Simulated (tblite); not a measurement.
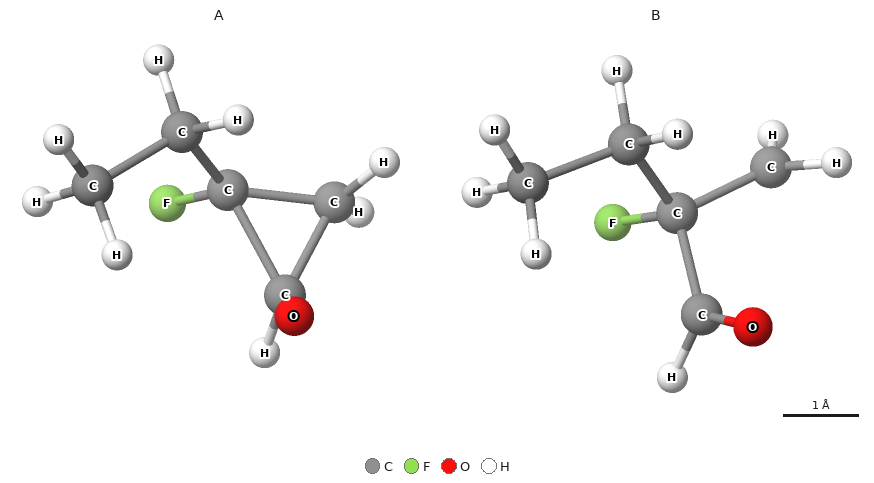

Two geometries of C₅H₈FO (multiplicity 2), drawn at one scale. One is the start of a relaxation, the other its converged end. Style: ball-and-stick. Shown at a tilt.

Theory: tblite 0.8.0, GFN2-xTB geometry optimisation, gas phase. 

**Which one is relaxed?**

Structure A is the relaxed one. The energy falls by 16.5 kcal/mol in 113 geometry steps. The atom that moves furthest after the best rigid fit is an H atom (1.09 Å). By element the largest moves are H 1.09 Å, C 0.51 Å, O 0.33 Å, F 0.31 Å. Near-neighbour distances that change, for instance: C–C 2.455 → 1.559 Å, C–C 1.528 → 1.664 Å, C–C 1.535 → 1.495 Å, C–C 1.496 → 1.462 Å. Among the angles between lasting bonds that change: C–C–C 108.6° → 59.4°, C–C–C 109.9° → 125.8°, C–C–F 108.6° → 116.4°.

Cost: the GFN2-xTB geometry optimisation behind this (15 atoms in its input) needed 0.44 s of wall time on one thread of Arm Neoverse V2, with a peak memory of 0.18 GiB. The host was shared with other jobs, which can slow a run.
